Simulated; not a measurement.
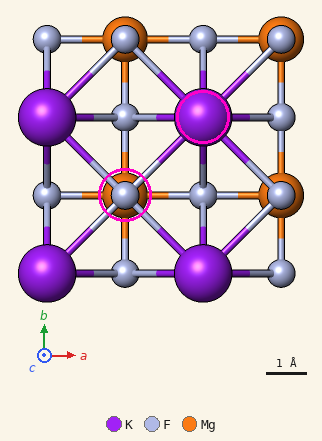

Perfect KMgF3. Style: ball-and-stick. Shown: the atoms within 5.1 Å of one point, in a slice 5.0 Å thick across the line of sight, along the c axis.

Level of theory: DFT, PBEsol, PAW, plane waves. (plane-wave cutoff 420 eV; k-point mesh 1 × 1 × 1; mesh shifted by (0.25, 0.25, 0.25); no spin polarisation) Fermi-Dirac smearing of 0.01 eV. A uniform background neutralises the charged cell. The axes drawn are those of the host's conventional cell.

A fluorine atom is replaced by potassium and an extra fluorine atom is put between the host's atoms (an interstitial), the two sites 3.5 Å apart at the ringed places, in charge state +1. The supercell has 40 sites, and the atoms are relaxed at the host's cell.

Predict the relaxed surroundings of the defect.

Answer. In the host the F atom has 2 Mg at 2.00 Å; the K atom ends with 8 F at 2.34 to 2.78 Å, 2 K at 2.41 to 2.79 Å. The F atom starts at a place that has, in the undisturbed host, about 4 F at 1.99 to 2.00 Å, 2 K at 1.99 to 2.00 Å around it and ends with 2 Mg at 2.06 Å, 1 K at 2.34 Å. Of the host's atoms, a potassium atom moves furthest from its site, by 1.21 Å. The K atom itself moves about 2.15 Å from where it was put, the exact value depending on how a shift of the host is counted. The F atom itself moves about 3.39 Å from where it was put, the exact value depending on how a shift of the host is counted.

The relaxed defect, seen from the same direction:

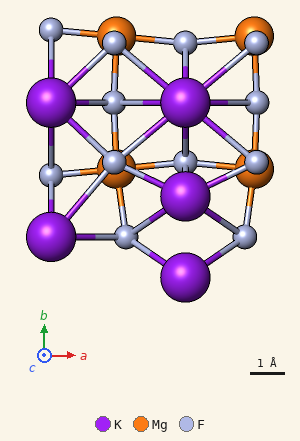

Limits of the set-up: the periodic images lie only 8.0 Å apart, so the values are limited by the cell's size; the cell is charged, on a uniform background, and energies carry no finite-size correction.

Time and hardware: a run of the PBEsol relaxation behind this (41 atoms in its input) took 42 s of wall time on 8 threads of Intel Xeon 6975P-C. Launch command: `dft run in.yaml --threads 8 --pin off --max-ram 13300MiB --runs-dir r --events-out ev --progress --plain`. The machine was shared with other jobs. The program was a development build.
